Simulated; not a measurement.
Nudged elastic band, with input and output: Ti4ClO8 (part 1 of 3)

The run: nudged elastic band of Ti4ClO8 (slab, 26 atoms in the cell). Method and program: DFT PBEsol, scalar-relativistic, plane waves, PAW, PAW set soft_1, no spin polarisation.

The structure derives from an entry of the Crystallography Open Database. The run did not end well. The input holds or restrains some coordinates. It belongs to a series of runs on one base structure; here: band between the two ends. Figures and captions count atoms from 1; the log counts them from 0 in places.

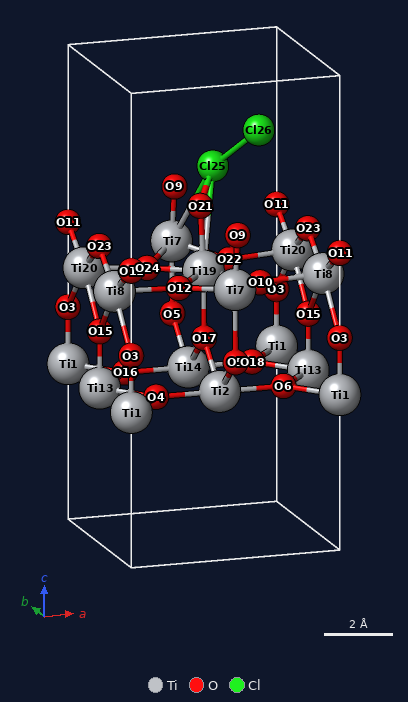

**Figure 1.** The input geometry (ball-and-stick view of the cell of the calculation, with the vacuum cut short, seen slightly off an axis; atoms are numbered from 1 in the order of the input). An atom can appear more than once, as a periodic image.

### Input
```yaml
crystal:
  lattice:
    - [6.520514, 0.0, 0.0]
    - [0.0, 5.9464, 0.0]
    - [0.0, 0.0, 16.25097]
  atoms:
    - { symbol: Ti, position: [0.0, 0.0, 0.0615348] }
    - { symbol: Ti, position: [0.5, 0.25, 0.0615348] }
    - { symbol: O, position: [-0.00076914, 0.00158793, 0.16888259] }
    - { symbol: O, position: [0.1947, 0.25, 0.0615348] }
    - { symbol: O, position: [0.5, 0.0, 0.1396559] }
    - { symbol: O, position: [0.8053, 0.25, 0.0615348] }
    - { symbol: Ti, position: [0.49653234, 0.00037254, 0.27683254] }
    - { symbol: Ti, position: [-0.00462419, 0.25096786, 0.2673945] }
    - { symbol: O, position: [0.50086162, -0.03055401, 0.3823764] }
    - { symbol: O, position: [0.69418023, 0.25411091, 0.26060761] }
    - { symbol: O, position: [0.99890419, -0.00105993, 0.329533] }
    - { symbol: O, position: [0.30455242, 0.25579378, 0.26290306] }
    - { symbol: Ti, position: [0.0, 0.5, 0.0615348] }
    - { symbol: Ti, position: [0.5, 0.75, 0.0615348] }
    - { symbol: O, position: [-0.00046075, 0.49824303, 0.16881846] }
    - { symbol: O, position: [0.1947, 0.75, 0.0615348] }
    - { symbol: O, position: [0.5, 0.5, 0.1396559] }
    - { symbol: O, position: [0.8053, 0.75, 0.0615348] }
    - { symbol: Ti, position: [0.49800192, 0.50211795, 0.2660007] }
    - { symbol: Ti, position: [0.00028933, 0.74996178, 0.26585481] }
    - { symbol: O, position: [0.48893708, 0.52368428, 0.38718405] }
    - { symbol: O, position: [0.69446879, 0.74394835, 0.25876967] }
    - { symbol: O, position: [0.99840964, 0.50155008, 0.32988001] }
    - { symbol: O, position: [0.30161176, 0.74595369, 0.2558078] }
    - { symbol: Cl, position: [0.60404344, 0.70278855, 0.44226212] }
    - { symbol: Cl, position: [0.75255861, 0.46578593, 0.52682838] }
basis:
  ecutwfc: 420.0
kpoints:
  mp_grid: { grid: [2, 2, 1] }
hamiltonian:
  xc: pbesol
  pseudopotentials: { kind: paw, paw: { folder: soft_1 } }
scf:
  occupations: { method: gaussian, width: 0.02 }
  lower_state_search: "off"
neb:
  images: 7
  f_tol: 0.05
  initial_path: idpp
  max_iterations: 13
  constraints: [{ sites: [0, 1, 3, 4, 5, 12, 13, 15, 16, 17] }]
  final_atoms:
    - { symbol: Ti, position: [0.0, 0.0, 0.06153479] }
    - { symbol: Ti, position: [0.50000004, 0.25, 0.06153479] }
    - { symbol: O, position: [-0.00026222, 2.38e-06, 0.16971341] }
    - { symbol: O, position: [0.19470001, 0.25, 0.06153479] }
    - { symbol: O, position: [0.50000004, 0.0, 0.13965592] }
    - { symbol: O, position: [0.80530006, 0.25, 0.06153479] }
    - { symbol: Ti, position: [0.50785792, 4.38e-06, 0.28204865] }
    - { symbol: Ti, position: [0.00681537, 0.26203515, 0.26184312] }
    - { symbol: O, position: [0.51879742, 4.63e-06, 0.38204109] }
    - { symbol: O, position: [0.70312695, 0.25901581, 0.25780405] }
    - { symbol: O, position: [0.98397108, 2.76e-06, 0.33702016] }
    - { symbol: O, position: [0.29626502, 0.25191524, 0.26115287] }
    - { symbol: Ti, position: [0.0, 0.5, 0.06153479] }
    - { symbol: Ti, position: [0.50000004, 0.75, 0.06153479] }
    - { symbol: O, position: [0.0030966, 0.49999712, 0.17072342] }
    - { symbol: O, position: [0.19470001, 0.75, 0.06153479] }
    - { symbol: O, position: [0.50000004, 0.5, 0.13965592] }
    - { symbol: O, position: [0.80530006, 0.75, 0.06153479] }
    - { symbol: Ti, position: [0.50740866, 0.50000486, 0.27219164] }
    - { symbol: Ti, position: [0.00680024, 0.73796214, 0.26183795] }
    - { symbol: O, position: [0.50516885, 0.5000322, 0.38353328] }
    - { symbol: O, position: [0.70315025, 0.74101313, 0.25779593] }
    - { symbol: O, position: [1.00191678, 0.50000393, 0.32906763] }
    - { symbol: O, position: [0.29628065, 0.74807, 0.2611568] }
    - { symbol: Cl, position: [1.06713867, 0.99997271, 0.43360486] }
    - { symbol: Cl, position: [0.65454259, 0.49962411, 0.46306146] }
  order_check: false
```

Launch command:
```bash
dft run input.yaml --threads 2 --pin off --max-ram 5120MiB --backend cpu --events-out ev --progress --plain --runs-dir out
```

### The program's output
```
Warning: neb: disabling space-group detection — the band's intermediate images generally break the endpoint symmetry, so no spatial operation reduces the k-mesh or symmetrises the density, except that a semilocal band can use its path's symmetry ahead of convergence; time reversal is kept, so that k and −k are solved as one point where they differ and the mesh holds both, and exact exchange and, on two spinor components, a DFT+U term hold to it where the run has them: on two components no moment then forms, and a state that bears one, which a typed moment (crystal.atoms[].spin; refused beside efield: under a hybrid functional) reaches, can lie lower, under hf by electronvolts; crystal.symmetry.detect: false (a key that needs symmetry detection or time reversal refuses this as the deck is read) with time_reversal: false beside it drops time reversal too
Warning: [file] the record states the generating functional pbe (its physics header spells it `PBE`), which answers neither for hamiltonian.xc's functional nor for the pbesol family's — results may be inconsistent (PPs are generated against a specific XC)
Warning: [file] the record states the generating functional pbe (its physics header spells it `PBE`), which answers neither for hamiltonian.xc's functional nor for the pbesol family's — results may be inconsistent (PPs are generated against a specific XC)
Warning: [file] the record states the generating functional pbe (its physics header spells it `PBE`), which answers neither for hamiltonian.xc's functional nor for the pbesol family's — results may be inconsistent (PPs are generated against a specific XC)
Engine: dft, aarch64-unknown-linux-gnu
Pseudopotentials: kind: paw
Pseudopotential: Ti, paw, valence charge 12, recommended cutoff 420 eV (normal), [file]
Pseudopotential: O, paw, valence charge 6, recommended cutoff 420 eV (normal), [file]
Pseudopotential: Cl, paw, valence charge 7, recommended cutoff 420 eV (normal), [file]
Functional definition: PBEsol
  exchange = pbesol_x
  correlation = pbesol_c
parallel-image band execution: 2 concurrent image workers
NEB image 0
Crystal: 26 atoms, lattice volume = 630.108 Å³
Basis set: ecut = 420 eV, 12269 PW (Γ), exchange–correlation on 90×80×240 points (8 copies of the dense FFT grid, shifted against one another)
Bands: 129, of which v1, the nominal top of the filled ones, is band 103 counted from 1 (102 counted from 0)
Symmetry: 1 space group operations
k-points: 4
Non-local potential: Ti, projectors of the file, l = 0: 3, l = 1: 2, l = 2: 3, l = 3: 1
Non-local potential: O, projectors of the file, l = 0: 2, l = 1: 2, l = 2: 1
Non-local potential: Cl, projectors of the file, l = 0: 2, l = 1: 2, l = 2: 1
PAW form: soft (Blöchl's): semilocal exchange-correlation on the pseudo side does not see the compensation charge
PAW frozen core: Ti, regenerated for the run's functional, and the local potential with it (the file was generated under x = pbe(κ = 0.804, μ = 0.2195149727645171), c = pbe(β = 0.06672455060314922))
PAW frozen core: O, regenerated for the run's functional, and the local potential with it (the file was generated under x = pbe(κ = 0.804, μ = 0.2195149727645171), c = pbe(β = 0.06672455060314922))
PAW frozen core: Cl, regenerated for the run's functional, and the local potential with it (the file was generated under x = pbe(κ = 0.804, μ = 0.2195149727645171), c = pbe(β = 0.06672455060314922))
PAW one-centre angular grid: Ti, 590 points (default); XC on 64 Gauss nodes
PAW one-centre angular grid: O, 110 points (default); XC on 64 Gauss nodes
PAW one-centre angular grid: Cl, 110 points (default); XC on 64 Gauss nodes
Initial density: superposition of atomic densities (neutral atoms: chi_scale 0, normalization atom)
Initial wavefunctions: pseudopotential atomic-orbital guess
Functional: x = pbesol(κ = 0.804, μ = 0.12345679012345678), c = pbesol(β = 0.046)
SCF iter   1: F=—  HF=-30944.562589 eV  |F-HF|=—  |Δ(HF+E_count)|=         —  Δρ=1.45e-1  dr2=1.68e2  ethr=3.10e-3  ⟨swp⟩=7.5  Hψ=1873  notcnv=0  defer=4
preconditioner: auto → LDOS  [insulator: Δε(μ)=0.020 eV  Ē_g=12.207 eV  σ=0.020 eV  W_gap=0.52  n_scr=126 (ndim 8)  ℏωp=17.6 eV  f_vac=0.452  D(μ)=24.13/eV (n_scr^D=200)  ε∞_Penn≈3.1  β→1.0]
SCF iter   2: F=—  HF=-31021.907816 eV  |F-HF|=—  |Δ(HF+E_count)|=    7.73e1  Δρ=3.94e-1  dr2=1.39e3  ethr=3.10e-3  ⟨swp⟩=9.2  Hψ=2119  notcnv=0  defer=74  recentre
SCF iter   3: F=—  HF=-30918.542799 eV  |F-HF|=—  |Δ(HF+E_count)|=    1.03e2  Δρ=7.65e-2  dr2=5.59e1  ethr=3.10e-3  ⟨swp⟩=4.0  Hψ=1378  notcnv=0  defer=72
SCF iter   4: F=—  HF=-30908.652377 eV  |F-HF|=—  |Δ(HF+E_count)|=    9.89e0  Δρ=3.09e-2  dr2=1.11e1  ethr=3.10e-3  ⟨swp⟩=3.0  Hψ=1007  notcnv=0  defer=83
SCF iter   5: F=—  HF=-30907.821027 eV  |F-HF|=—  |Δ(HF+E_count)|=   8.31e-1  Δρ=1.79e-2  dr2=5.47e0  ethr=3.10e-3  ⟨swp⟩=2.8  Hψ=855  notcnv=0  defer=77
SCF iter   6: F=—  HF=-30907.458188 eV  |F-HF|=—  |Δ(HF+E_count)|=   3.63e-1  Δρ=1.34e-2  dr2=3.22e0  ethr=2.66e-3  ⟨swp⟩=2.0  Hψ=617  notcnv=0  defer=77
SCF iter   7: F=—  HF=-30907.290935 eV  |F-HF|=—  |Δ(HF+E_count)|=   1.67e-1  Δρ=8.57e-3  dr2=1.51e0  ethr=1.56e-3  ⟨swp⟩=2.8  Hψ=616  notcnv=0  defer=77
SCF iter   8: F=—  HF=-30907.201124 eV  |F-HF|=—  |Δ(HF+E_count)|=   8.98e-2  Δρ=6.25e-3  dr2=7.70e-1  ethr=7.34e-4  ⟨swp⟩=3.2  Hψ=637  notcnv=0  defer=77
SCF iter   9: F=—  HF=-30907.106762 eV  |F-HF|=—  |Δ(HF+E_count)|=   9.44e-2  Δρ=4.77e-3  dr2=3.51e-1  ethr=3.74e-4  ⟨swp⟩=4.2  Hψ=618  notcnv=0  defer=77
SCF iter  10: F=—  HF=-30907.055879 eV  |F-HF|=—  |Δ(HF+E_count)|=   5.09e-2  Δρ=4.47e-3  dr2=1.60e-1  ethr=1.70e-4  ⟨swp⟩=4.0  Hψ=649  notcnv=0  defer=75
SCF iter  11: F=—  HF=-30907.053933 eV  |F-HF|=—  |Δ(HF+E_count)|=   1.95e-3  Δρ=3.92e-3  dr2=7.30e-2  ethr=7.78e-5  ⟨swp⟩=3.5  Hψ=700  notcnv=0  defer=76
SCF iter  12: F=—  HF=-30907.099541 eV  |F-HF|=—  |Δ(HF+E_count)|=   4.56e-2  Δρ=3.19e-3  dr2=4.46e-2  ethr=3.54e-5  ⟨swp⟩=3.2  Hψ=711  notcnv=0  defer=76
SCF iter  13: F=—  HF=-30907.129431 eV  |F-HF|=—  |Δ(HF+E_count)|=   2.99e-2  Δρ=2.47e-3  dr2=3.82e-2  ethr=2.17e-5  ⟨swp⟩=3.0  Hψ=753  notcnv=0  defer=76
SCF iter  14: F=—  HF=-30907.126612 eV  |F-HF|=—  |Δ(HF+E_count)|=   2.82e-3  Δρ=2.16e-3  dr2=2.40e-2  ethr=1.85e-5  ⟨swp⟩=2.8  Hψ=750  notcnv=0  defer=76
SCF iter  15: F=—  HF=-30907.129562 eV  |F-HF|=—  |Δ(HF+E_count)|=   2.95e-3  Δρ=1.54e-3  dr2=1.19e-2  ethr=1.17e-5  ⟨swp⟩=2.5  Hψ=646  notcnv=0  defer=80
SCF iter  16: F=—  HF=-30907.133951 eV  |F-HF|=—  |Δ(HF+E_count)|=   4.39e-3  Δρ=1.49e-3  dr2=1.35e-2  ethr=5.78e-6  ⟨swp⟩=2.5  Hψ=679  notcnv=0  defer=80
SCF iter  17: F=—  HF=-30907.135262 eV  |F-HF|=—  |Δ(HF+E_count)|=   1.31e-3  Δρ=1.34e-3  dr2=9.76e-3  ethr=5.78e-6  ⟨swp⟩=2.0  Hψ=682  notcnv=0  defer=80
SCF iter  18: F=—  HF=-30907.137870 eV  |F-HF|=—  |Δ(HF+E_count)|=   2.61e-3  Δρ=1.07e-3  dr2=5.28e-3  ethr=4.74e-6  ⟨swp⟩=2.5  Hψ=615  notcnv=0  defer=80
SCF iter  19: F=—  HF=-30907.140152 eV  |F-HF|=—  |Δ(HF+E_count)|=   2.28e-3  Δρ=1.07e-3  dr2=5.83e-3  ethr=2.56e-6  ⟨swp⟩=2.0  Hψ=621  notcnv=0  defer=80
SCF iter  20: F=—  HF=-30907.140330 eV  |F-HF|=—  |Δ(HF+E_count)|=   1.78e-4  Δρ=8.37e-4  dr2=3.59e-3  ethr=2.56e-6  ⟨swp⟩=2.0  Hψ=586  notcnv=0  defer=80
SCF iter  21: F=—  HF=-30907.141067 eV  |F-HF|=—  |Δ(HF+E_count)|=   7.37e-4  Δρ=6.70e-4  dr2=2.01e-3  ethr=1.74e-6  ⟨swp⟩=2.0  Hψ=486  notcnv=0  defer=80
SCF iter  22: F=—  HF=-30907.141358 eV  |F-HF|=—  |Δ(HF+E_count)|=   2.91e-4  Δρ=5.50e-4  dr2=1.08e-3  ethr=9.77e-7  ⟨swp⟩=2.0  Hψ=562  notcnv=0  defer=80
SCF iter  23: F=—  HF=-30907.142219 eV  |F-HF|=—  |Δ(HF+E_count)|=   8.61e-4  Δρ=2.86e-4  dr2=4.75e-4  ethr=5.23e-7  ⟨swp⟩=2.0  Hψ=761  notcnv=0  defer=80
SCF iter  24: F=—  HF=-30907.142420 eV  |F-HF|=—  |Δ(HF+E_count)|=   2.01e-4  Δρ=2.31e-4  dr2=3.58e-4  ethr=2.31e-7  ⟨swp⟩=2.0  Hψ=634  notcnv=0  defer=80
SCF iter  25: F=—  HF=-30907.142543 eV  |F-HF|=—  |Δ(HF+E_count)|=   1.23e-4  Δρ=1.47e-4  dr2=1.60e-4  ethr=1.74e-7  ⟨swp⟩=2.0  Hψ=614  notcnv=0  defer=80
SCF iter  26: F=—  HF=-30907.142600 eV  |F-HF|=—  |Δ(HF+E_count)|=   5.70e-5  Δρ=1.19e-4  dr2=1.03e-4  ethr=7.74e-8  ⟨swp⟩=2.0  Hψ=564  notcnv=0  defer=80
[...]
  greatest PAW one-centre occupation: 0.999 electrons in one spin orbital (limit 2), on the Ti atom at site 13 (counted from 0), in its partial waves of l = 0
NSCF: frozen V_eff on 4 k-points
NEB image 8
preconditioner: auto → LDOS  [insulator: Δε(μ)=0.024 eV  Ē_g=12.194 eV  σ=0.020 eV  W_gap=0.60  n_scr=126 (ndim 8)  ℏωp=17.6 eV  f_vac=0.448  D(μ)=23.85/eV (n_scr^D=196)  ε∞_Penn≈3.1  β→1.0]
  greatest PAW one-centre occupation: 0.998 electrons in one spin orbital (limit 2), on the Ti atom at site 1 (counted from 0), in its partial waves of l = 0
NSCF: frozen V_eff on 4 k-points
NEB end point (image 0): max|allowed force component| = 2.830e-2 eV/Å (the criterion of neb.relax_end_points is 1.000e-2)
NEB end point (image 8): max|allowed force component| = 2.216e-2 eV/Å (the criterion of neb.relax_end_points is 1.000e-2)
NEB image 1
preconditioner: auto → LDOS  [insulator: Δε(μ)=0.027 eV  Ē_g=12.041 eV  σ=0.020 eV  W_gap=0.67  n_scr=126 (ndim 8)  ℏωp=17.6 eV  f_vac=0.449  D(μ)=17.71/eV (n_scr^D=126)  ε∞_Penn≈3.1  β→1.0]
NEB image 2
preconditioner: auto → Resta (q_TF=auto, 2.264 Å⁻¹)  ε∞=3.2  [insulator: Δε(μ)=1.249 eV  Ē_g=11.983 eV  σ=0.020 eV  W_gap=1.00  n_scr=126 (ndim 8)  ℏωp=17.6 eV  f_vac=0.445  D(μ)=0.00/eV (n_scr^D=0)  ε∞_Penn≈3.2  vacuum switching on, ρ_ref=1.0e-2 e/Å³]
preconditioner: auto → LDOS  [insulator: Δε(μ)=0.029 eV  Ē_g=8.462 eV  σ=0.020 eV  W_gap=0.70  n_scr=126 (ndim 8)  ℏωp=17.6 eV  f_vac=0.458  D(μ)=16.57/eV (n_scr^D=102)  ε∞_Penn≈5.3  β→1.0]
  greatest PAW one-centre occupation: 0.999 electrons in one spin orbital (limit 2), on the Ti atom at site 1 (counted from 0), in its partial waves of l = 0
NEB image 3
preconditioner: auto → Resta (q_TF=auto, 2.264 Å⁻¹)  ε∞=3.2  [insulator: Δε(μ)=1.320 eV  Ē_g=11.950 eV  σ=0.020 eV  W_gap=1.00  n_scr=126 (ndim 8)  ℏωp=17.6 eV  f_vac=0.443  D(μ)=0.00/eV (n_scr^D=0)  ε∞_Penn≈3.2  vacuum switching on, ρ_ref=1.0e-2 e/Å³]
preconditioner: auto → LDOS  [insulator: Δε(μ)=0.071 eV  Ē_g=8.440 eV  σ=0.020 eV  W_gap=0.99  n_scr=126 (ndim 8)  ℏωp=17.6 eV  f_vac=0.455  D(μ)=1.23/eV (n_scr^D=2)  ε∞_Penn≈5.4  β→1.0]
NEB image 4
preconditioner: auto → Resta (q_TF=auto, 2.264 Å⁻¹)  ε∞=3.2  [insulator: Δε(μ)=0.565 eV  Ē_g=11.926 eV  σ=0.020 eV  W_gap=1.00  n_scr=126 (ndim 8)  ℏωp=17.6 eV  f_vac=0.441  D(μ)=0.00/eV (n_scr^D=0)  ε∞_Penn≈3.2  vacuum switching on, ρ_ref=1.0e-2 e/Å³]
preconditioner: auto → LDOS  [insulator: Δε(μ)=0.061 eV  Ē_g=8.413 eV  σ=0.020 eV  W_gap=0.97  n_scr=126 (ndim 8)  ℏωp=17.6 eV  f_vac=0.453  D(μ)=2.99/eV (n_scr^D=4)  ε∞_Penn≈5.4  β→1.0]
  greatest PAW one-centre occupation: 0.998 electrons in one spin orbital (limit 2), on the Ti atom at site 13 (counted from 0), in its partial waves of l = 0
NEB image 5
preconditioner: auto → Resta (q_TF=auto, 2.264 Å⁻¹)  ε∞=3.2  [insulator: Δε(μ)=0.342 eV  Ē_g=11.929 eV  σ=0.020 eV  W_gap=1.00  n_scr=126 (ndim 8)  ℏωp=17.6 eV  f_vac=0.440  D(μ)=0.00/eV (n_scr^D=0)  ε∞_Penn≈3.2  vacuum switching on, ρ_ref=1.0e-2 e/Å³]
preconditioner: auto → LDOS  [insulator: Δε(μ)=0.039 eV  Ē_g=8.469 eV  σ=0.020 eV  W_gap=0.83  n_scr=126 (ndim 8)  ℏωp=17.6 eV  f_vac=0.452  D(μ)=10.97/eV (n_scr^D=56)  ε∞_Penn≈5.3  β→1.0]
NEB image 6
preconditioner: auto → Resta (q_TF=auto, 2.264 Å⁻¹)  ε∞=3.2  [insulator: Δε(μ)=1.003 eV  Ē_g=11.979 eV  σ=0.020 eV  W_gap=1.00  n_scr=126 (ndim 8)  ℏωp=17.6 eV  f_vac=0.441  D(μ)=0.00/eV (n_scr^D=0)  ε∞_Penn≈3.2  vacuum switching on, ρ_ref=1.0e-2 e/Å³]
preconditioner: auto → LDOS  [insulator: Δε(μ)=0.036 eV  Ē_g=8.467 eV  σ=0.020 eV  W_gap=0.80  n_scr=126 (ndim 8)  ℏωp=17.6 eV  f_vac=0.452  D(μ)=12.40/eV (n_scr^D=72)  ε∞_Penn≈5.3  β→1.0]
NEB image 7
preconditioner: auto → Resta (q_TF=auto, 2.264 Å⁻¹)  ε∞=3.1  [insulator: Δε(μ)=0.096 eV  Ē_g=12.049 eV  σ=0.020 eV  W_gap=1.00  n_scr=126 (ndim 8)  ℏωp=17.6 eV  f_vac=0.443  D(μ)=0.09/eV (n_scr^D=0)  ε∞_Penn≈3.1  vacuum switching on, ρ_ref=1.1e-2 e/Å³]
preconditioner: auto → LDOS  [metal: Δε(μ)=0.015 eV  Ē_g=8.431 eV  σ=0.020 eV  W_gap=0.39  n_scr=126 (ndim 8)  ℏωp=17.6 eV  f_vac=0.454  D(μ)=28.97/eV (n_scr^D=242)  β→1.0]
NEB iter   1: max|band force component| = 3.408e0 eV/Å  barrier→ = 3.9496 eV  barrier← = 2.8490 eV  Δτ_max = 0.2000 Å  (304 SCF iters)
NEB image 1
Initial density: handed on by an earlier stage of this run
Initial wavefunctions: those handed on with the density
preconditioner: auto → LDOS  [metal: Δε(μ)=0.005 eV  Ē_g=9.110 eV  σ=0.020 eV  W_gap=0.14  n_scr=126 (ndim 8)  ℏωp=17.6 eV  f_vac=0.478  D(μ)=45.03/eV (n_scr^D=486)  β→1.0]
NEB image 2
preconditioner: auto → LDOS  [metal: Δε(μ)=0.004 eV  Ē_g=8.868 eV  σ=0.020 eV  W_gap=0.10  n_scr=126 (ndim 8)  ℏωp=17.6 eV  f_vac=0.475  D(μ)=40.75/eV (n_scr^D=428)  β→1.0]
NEB image 3
preconditioner: auto → LDOS  [metal: Δε(μ)=0.017 eV  Ē_g=8.772 eV  σ=0.020 eV  W_gap=0.46  n_scr=126 (ndim 8)  ℏωp=17.6 eV  f_vac=0.473  D(μ)=33.48/eV (n_scr^D=314)  β→1.0]
NEB image 4
preconditioner: auto → LDOS  [insulator: Δε(μ)=0.036 eV  Ē_g=8.731 eV  σ=0.020 eV  W_gap=0.80  n_scr=126 (ndim 8)  ℏωp=17.6 eV  f_vac=0.471  D(μ)=16.55/eV (n_scr^D=102)  ε∞_Penn≈5.1  β→1.0]
```

The PBEsol path search behind this (26 atoms in its input) lasted 31 min of wall time on 2 threads of Arm Neoverse V2, with a peak memory of 2.2 GiB. The host was shared, so the time is rough. The program was a development build.
